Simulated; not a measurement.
**Run report: AlN3H8, nudged elastic band (part 2 of 2)**

Continued. System: AlN3H8. Method: RKS PBE0/6-31G*. It belongs to a series of runs on one base structure; here: band between the two ends.

Geometry of the input (Å):
```
Al -0.0016  0.0640  0.0819
H  -0.1053  -0.9409  1.3381
N  1.6050  0.2081  -0.7817
H  2.3655  -0.3932  -0.4873
H  1.6413  0.2728  -1.7920
N  -1.5086  0.3535  -0.9147
H  -2.3382  -0.1872  -0.7001
H  -1.4514  0.4366  -1.9227
N  0.0404  1.8918  1.0476
H  0.9016  2.3441  0.7453
H  -0.7570  2.4114  0.6847
H  0.0031  1.8839  2.0637
```

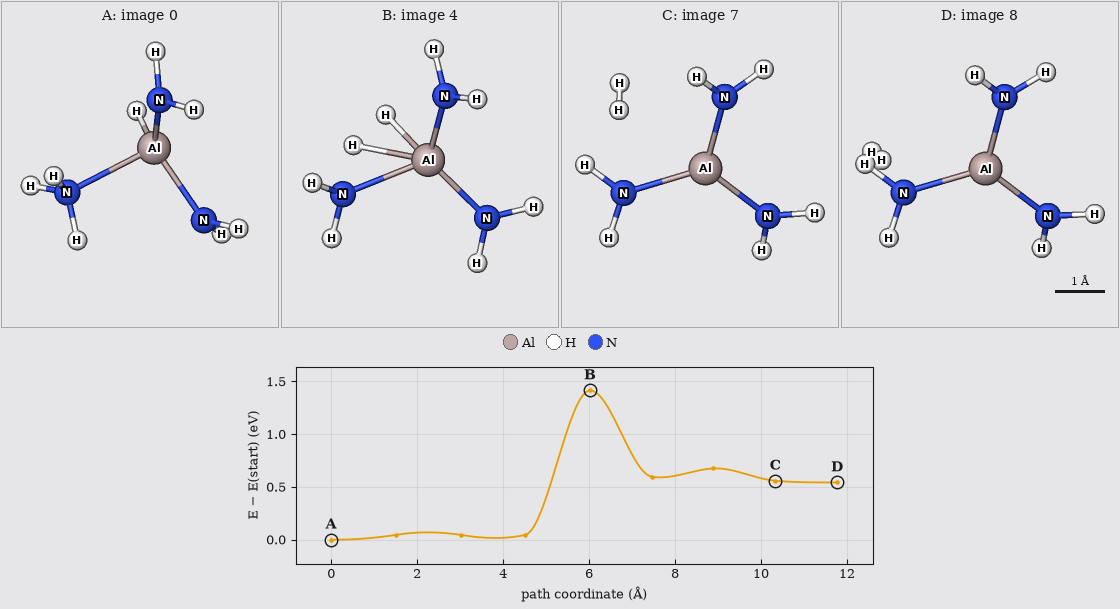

Images of the last band (counted from 0; ball-and-stick, seen at a tilt) above the energy along the path; the line is a cubic interpolation that uses the forces. The highest image is number 4, 1.415 eV above the start and 0.873 eV above the end (the climbing image); the end lies 0.542 eV above the start. The path is 11.77 Å long. The band converged in 22 iterations.

```
Total energy: -11189.19285745 eV, -411.1952532041 hartree
Atom 0 at     0.031721     0.493412    -0.179895 Å, force     0.006388    -0.000890     0.003223 eV/Å
Atom 1 at    -0.255233    -0.066672     1.571174 Å, force    -0.004778    -0.004705    -0.004614 eV/Å
Atom 2 at     1.596734     0.081898    -0.935637 Å, force    -0.003398     0.000152    -0.000569 eV/Å
Atom 3 at     1.778731    -0.799644    -1.394663 Å, force     0.000282    -0.001071    -0.000523 eV/Å
Atom 4 at     2.462708     0.580766    -0.788847 Å, force     0.000773     0.000375     0.000923 eV/Å
Atom 5 at    -1.542463     0.068221    -0.915854 Å, force     0.005651     0.000796     0.005089 eV/Å
Atom 6 at    -2.292069    -0.388007    -0.416019 Å, force    -0.004412    -0.000794    -0.002797 eV/Å
Atom 7 at    -1.702030     0.016015    -1.912127 Å, force    -0.002070    -0.000908    -0.000882 eV/Å
Atom 8 at     0.117881     2.091761     0.857444 Å, force    -0.009944     0.005705    -0.002919 eV/Å
Atom 9 at     0.985883     2.575470     1.065696 Å, force     0.001355    -0.003765     0.001722 eV/Å
Atom 10 at    -0.645881     2.759072     0.808513 Å, force     0.000778    -0.000500     0.000445 eV/Å
Atom 11 at    -0.141382     0.932607     1.603015 Å, force     0.009376     0.005605     0.000904 eV/Å
Dipole moment:     0.094059     0.245264     0.008610 e Å
this run last wrote the band of iteration 22 to [file]
```

The last band as extended XYZ (Å, eV, eV/Å)
```
12
Properties=species:S:1:pos:R:3:forces:R:3 image=0 energy=-11190.60782
Al   -0.0016    0.0640    0.0819   -0.0025   0.0097   0.0024
H    -0.1053   -0.9409    1.3381    0.0003   0.0089   0.0027
N     1.6050    0.2081   -0.7817    0.0073  -0.0034   0.0007
H     2.3655   -0.3932   -0.4873    0.0028  -0.0045  -0.0046
H     1.6413    0.2728   -1.7920   -0.0007  -0.0041  -0.0058
N    -1.5086    0.3535   -0.9147   -0.0064  -0.0041   0.0004
H    -2.3382   -0.1872   -0.7001   -0.0017  -0.0044  -0.0049
H    -1.4514    0.4366   -1.9227    0.0001  -0.0038  -0.0057
N     0.0404    1.8918    1.0476    0.0013   0.0088  -0.0047
H     0.9016    2.3441    0.7453   -0.0048   0.0017   0.0153
H    -0.7570    2.4114    0.6847    0.0046   0.0005   0.0156
H     0.0031    1.8839    2.0637   -0.0003  -0.0050  -0.0114
12
Properties=species:S:1:pos:R:3:forces:R:3 image=1 energy=-11190.56239
Al   -0.0366    0.0871    0.0615    0.0104   0.0001  -0.0216
H    -0.2941   -0.8559    1.3421    0.0019  -0.0035   0.0003
N     1.6777    0.0828   -0.5751    0.0007  -0.0030   0.0064
H     2.1228   -0.8197   -0.6966    0.0182  -0.0186   0.0584
H     1.9785    0.6648   -1.3475   -0.0316   0.0225  -0.0643
N    -1.5060    0.3151   -0.9967   -0.0088  -0.0027   0.0187
H    -2.3034   -0.2836   -0.8157   -0.0029   0.0147  -0.0092
H    -1.4414    0.4546   -1.9974    0.0144  -0.0009  -0.0058
N     0.0396    1.9326    0.9771   -0.0047   0.0073   0.0136
H     0.4066    2.6459    0.3508    0.0004   0.0047  -0.0022
H    -0.8928    2.2214    1.2648    0.0027  -0.0020  -0.0001
H     0.6437    1.8998    1.7953   -0.0007  -0.0186   0.0059
12
Properties=species:S:1:pos:R:3:forces:R:3 image=2 energy=-11190.56313
Al   -0.0252    0.0641    0.0966    0.0004   0.0058   0.0021
H    -0.2810   -0.7886    1.4461    0.0066   0.0073   0.0078
N     1.5692    0.1794   -0.7915   -0.0024   0.0039  -0.0246
H     1.8027   -0.5531   -1.4518   -0.0243   0.0185  -0.0511
H     2.4269    0.4203   -0.3093    0.0270  -0.0185   0.0644
N    -1.4990    0.1879   -0.9553   -0.0087  -0.0149   0.0068
H    -2.3006   -0.4096   -0.8013   -0.0022  -0.0045   0.0006
H    -1.4446    0.4190   -1.9392    0.0054  -0.0027   0.0052
N     0.0444    1.9544    0.9255   -0.0040   0.0086   0.0020
H     0.3293    2.6101    0.1998    0.0081  -0.0103   0.0059
H    -0.8977    2.2005    1.2219    0.0077   0.0046  -0.0185
H     0.6700    2.0606    1.7213   -0.0136   0.0022  -0.0006
12
Properties=species:S:1:pos:R:3:forces:R:3 image=3 energy=-11190.56274
Al    0.0226    0.1113    0.0713    0.0006  -0.0404   0.0279
H    -0.1198   -0.6739    1.4808    0.0139  -0.0634  -0.0096
N     1.5513    0.2002   -0.9232   -0.0070   0.0130   0.0056
H     1.6855   -0.4896   -1.6537   -0.0119   0.0299  -0.0282
H     2.4546    0.3535   -0.4897    0.0009  -0.0258   0.0265
N    -1.5354    0.1403   -0.8620   -0.0044   0.0093   0.0003
H    -2.2948   -0.4686   -0.5850    0.0018  -0.0096  -0.0110
H    -1.5779    0.2797   -1.8636    0.0119   0.0274   0.0072
N     0.0729    1.9893    0.9296   -0.0026  -0.0091   0.0070
H     0.9334    2.5159    0.7982   -0.0045  -0.0062  -0.0313
H    -0.7012    2.5207    0.5354   -0.0051  -0.0251  -0.0303
H    -0.0967    1.8661    1.9248    0.0064   0.1000   0.0359
12
Properties=species:S:1:pos:R:3:forces:R:3 image=4 energy=-11189.19282
Al    0.0317    0.4934   -0.1799    0.0064  -0.0009   0.0032
H    -0.2552   -0.0667    1.5712   -0.0048  -0.0047  -0.0046
N     1.5967    0.0819   -0.9356   -0.0034   0.0002  -0.0006
H     1.7787   -0.7996   -1.3947    0.0003  -0.0011  -0.0005
H     2.4627    0.5808   -0.7888    0.0008   0.0004   0.0009
N    -1.5425    0.0682   -0.9159    0.0057   0.0008   0.0051
H    -2.2921   -0.3880   -0.4160   -0.0044  -0.0008  -0.0028
H    -1.7020    0.0160   -1.9121   -0.0021  -0.0009  -0.0009
N     0.1179    2.0918    0.8574   -0.0099   0.0057  -0.0029
H     0.9859    2.5755    1.0657    0.0014  -0.0038   0.0017
H    -0.6459    2.7591    0.8085    0.0008  -0.0005   0.0004
H    -0.1414    0.9326    1.6030    0.0094   0.0056   0.0009
12
Properties=species:S:1:pos:R:3:forces:R:3 image=5 energy=-11190.01113
Al    0.0965    0.8325   -0.5101    0.0152   0.0302  -0.0183
H    -0.3776   -0.3631    2.2832   -0.0128  -0.0204   0.0709
N     1.6289    0.1393   -1.0952    0.0123   0.0041  -0.0239
H     1.7389   -0.8026   -1.4416   -0.0067   0.0024  -0.0020
H     2.5205    0.6122   -1.0702    0.0064   0.0032  -0.0218
N    -1.4644    0.1133   -0.9809   -0.0222   0.0000  -0.0056
H    -2.2960    0.1079   -0.4082    0.0088   0.0440  -0.0031
H    -1.6433   -0.3557   -1.8564    0.0243  -0.0294  -0.0020
N     0.1451    2.2567    0.5658    0.0007   0.0210  -0.0227
H     0.9643    2.5764    1.0627   -0.0034  -0.0003  -0.0046
H    -0.6333    2.8765    0.7362   -0.0039   0.0054  -0.0153
H    -0.2850    0.3515    2.0774   -0.0186  -0.0602   0.0484
12
Properties=species:S:1:pos:R:3:forces:R:3 image=6 energy=-11189.93272
Al    0.1214    0.8219   -0.5869    0.0152   0.0093  -0.0157
H    -0.6051   -0.1814    2.8232    0.0009   0.0096   0.0121
N     1.6453    0.1395   -1.2079   -0.0044  -0.0070  -0.0057
H     1.6852   -0.6947   -1.7755   -0.0006   0.0012  -0.0010
H     2.5761    0.4840   -1.0209   -0.0043   0.0132  -0.0007
N    -1.4840    0.1289   -0.9944    0.0294   0.0067   0.0365
H    -1.8726   -0.6705   -0.5142   -0.0308   0.0051  -0.0039
H    -1.9467    0.2494   -1.8837    0.0055  -0.0128  -0.0206
N     0.2187    2.2360    0.4920   -0.0168  -0.0011  -0.0015
H     1.0557    2.7159    0.7896    0.0055  -0.0130   0.0038
H    -0.6047    2.7122    0.8319    0.0014  -0.0039   0.0024
H    -0.3946    0.4038    2.4097   -0.0010  -0.0073  -0.0058
12
Properties=species:S:1:pos:R:3:forces:R:3 image=7 energy=-11190.04960
Al    0.0985    0.7829   -0.6194   -0.0011   0.0078  -0.0161
H    -0.4086   -0.0099    3.0286    0.0045   0.0057   0.0088
N     1.6189    0.0132   -1.1369    0.0019  -0.0087   0.0032
H     1.6945   -0.6387   -1.9040   -0.0004   0.0021  -0.0023
H     2.5247    0.1709   -0.7204   -0.0015  -0.0070   0.0131
N    -1.4665    0.1162   -1.1512    0.0033  -0.0051  -0.0025
H    -1.6299   -0.8551   -1.3717    0.0075  -0.0076  -0.0313
H    -2.3269    0.6389   -1.2205   -0.0118   0.0123   0.0237
N     0.1570    2.2230    0.4316    0.0015   0.0007   0.0013
H     0.9693    2.8065    0.5709   -0.0045   0.0018  -0.0047
H    -0.6344    2.5991    0.9332   -0.0046  -0.0071   0.0031
H    -0.2020    0.4979    2.5225    0.0053   0.0051   0.0037
12
Properties=species:S:1:pos:R:3:forces:R:3 image=8 energy=-11190.06545
Al   -0.0037    0.7328   -0.6895   -0.0013  -0.0004  -0.0014
H     0.2503    0.3372    3.4401    0.0002   0.0018  -0.0042
N     1.5328   -0.0742   -1.0886   -0.0008  -0.0003   0.0001
H     1.6981   -0.6200   -1.9215    0.0007  -0.0006  -0.0002
H     2.3558   -0.0678   -0.5041    0.0008  -0.0001   0.0005
N    -1.5170    0.2348   -1.4865   -0.0034  -0.0023  -0.0024
H    -1.6631   -0.6559   -1.9388    0.0024   0.0021   0.0015
H    -2.3545    0.7960   -1.5395    0.0019   0.0006   0.0012
N    -0.0258    2.0348    0.5306   -0.0006   0.0012   0.0017
H     0.7786    2.5772    0.8106    0.0000  -0.0003  -0.0005
H    -0.8582    2.3871    0.9806   -0.0002   0.0003  -0.0004
H     0.2014    0.6630    2.7694    0.0004  -0.0021   0.0039
```

Key numbers

```csv
quantity,value
outcome,converged
"highest image above the start",1.415 eV
"highest image above the end",0.873 eV
hardware,"1 thread of Intel Xeon @ 2.50GHz (Skylake/Cascade Lake), 32 GiB of memory available, shared host"
wall time,14 min
peak memory,0.19 GiB
```

Whether the highest image is a saddle point, and of what order, was not checked.
